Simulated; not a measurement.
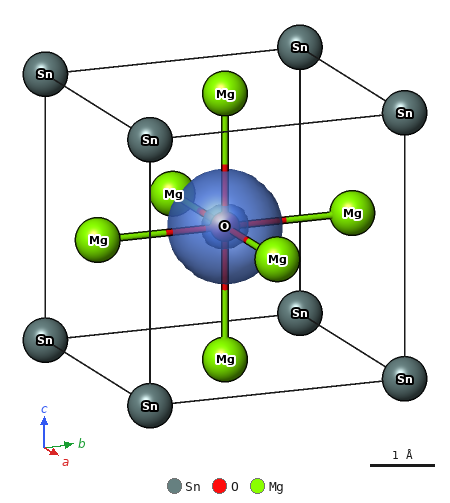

Figure. Mg₃SnO. Isosurface of the electron localisation function at 0.7 (blue), seen slightly off an axis. Core shells and regions of very low density are left out. Sticks mark near contacts.

Space group Pm-3m; started from the antiperovskite prototype, which need not be the ambient phase.

All numbers below come from DFT, r2SCAN+rVV10, plane waves, PAW.

In a PAW calculation such maps are meaningful between the atoms, not at the nuclei.

Describe the localisation domains.

Answer. The surface consists of one region wrapped around O (its valence shell), counted in one cell of 5 atoms. Any copies at cell faces, edges or corners count once.

Values along some short contacts:
Mg–O (2.17 Å): the ELF peaks at about 0.80 in the valence shell of O, 0.6 Å from its nucleus, and is about 0.35 at the midpoint: a largely ionic contact. Mg–Sn (3.06 Å): the ELF peaks at about 0.65 in the valence shell of Sn, 1.6 Å from its nucleus, and is about 0.65 at the midpoint.

A run of the r2SCAN+rVV10 single point behind this (5 atoms in its input) took 6.3 s of wall time on 2 threads of AMD EPYC 7R13 (Zen 3), with a peak memory of 0.73 GiB. The host was shared, so the time is rough. The program was a development build.
